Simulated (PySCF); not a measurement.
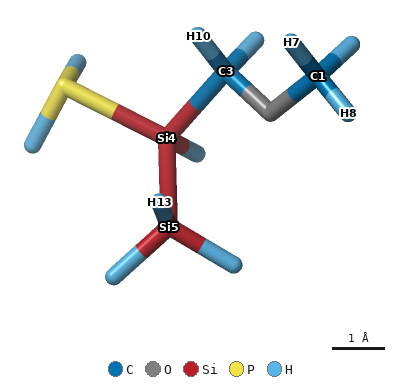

C₂H₁₁OPSi₂, before the relaxation. A stick model, seen at a tilt.

The start comes from GFN2-xTB.

Level of theory: PySCF 2.14.0, density-fitted response routines, PBE0-D3(BJ)/def2-SVP geometry optimisation, gas phase.

```xyz
17

C     2.3417   -1.3336   -0.3788
O     1.0820   -0.7200   -0.4595
C     0.9831    0.4909    0.2679
Si   -0.8585    0.9579    0.0336
Si   -1.8466   -1.1290   -0.2604
P    -1.4786    2.1010    1.8801
H     2.5990   -1.5727    0.6607
H     2.2834   -2.2516   -0.9609
H     3.1238   -0.6859   -0.7939
H     1.2426    0.3229    1.3228
H     1.6934    1.2285   -0.1261
H    -0.9148    1.8677   -1.1317
H    -1.3986   -2.1036    0.7360
H    -3.3095   -1.0495   -0.1258
H    -1.5764   -1.6724   -1.5891
H    -1.1750    3.3544    1.3793
H    -2.7979    2.2068    1.4845
```

Q: Predict the outcome.

A: Over 10 geometry steps the energy falls by 4.33 kcal/mol. The largest force component goes from 1.1 to 0.017 eV/Å. The largest move after the best rigid fit is that of H8, 0.52 Å. Largest moves by element: H 0.52 Å, C 0.26 Å, Si 0.25 Å, O 0.21 Å, P 0.12 Å. Near-neighbour distances that change, for instance: P6–H16 1.383 → 1.430 Å, Si5–H15 1.461 → 1.493 Å, Si5–H13 1.464 → 1.496 Å, Si5–H14 1.471 → 1.497 Å. Among the angles between lasting bonds that change: Si5–Si4–P6 116.1° → 109.2°, Si5–Si4–H12 115.8° → 111.3°, O2–C3–Si4 102.3° → 106.7°.

The structure at the end:

```xyz
17

C     2.5359   -1.1958   -0.4880
O     1.2398   -0.6898   -0.5928
C     0.9578    0.3392    0.3174
Si   -0.8438    0.8662    0.0036
Si   -2.0669   -1.1236   -0.1513
P    -1.5531    2.0389    1.8179
H     2.7330   -1.6164    0.5178
H     2.6471   -1.9969   -1.2322
H     3.2984   -0.4175   -0.6886
H     1.0607   -0.0053    1.3684
H     1.6535    1.1961    0.1954
H    -0.9357    1.6613   -1.2614
H    -1.7120   -1.9901    1.0157
H    -3.5382   -0.8494   -0.1016
H    -1.7594   -1.8497   -1.4192
H    -0.9223    3.2591    1.4207
H    -2.8016    2.3856    1.2163
```

The end point in the same view:

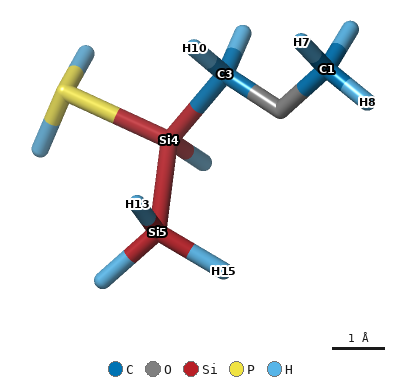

The PBE0-D3(BJ)/def2-SVP geometry optimisation behind this (17 atoms in its input) took 96 s on one thread (processor not recorded).
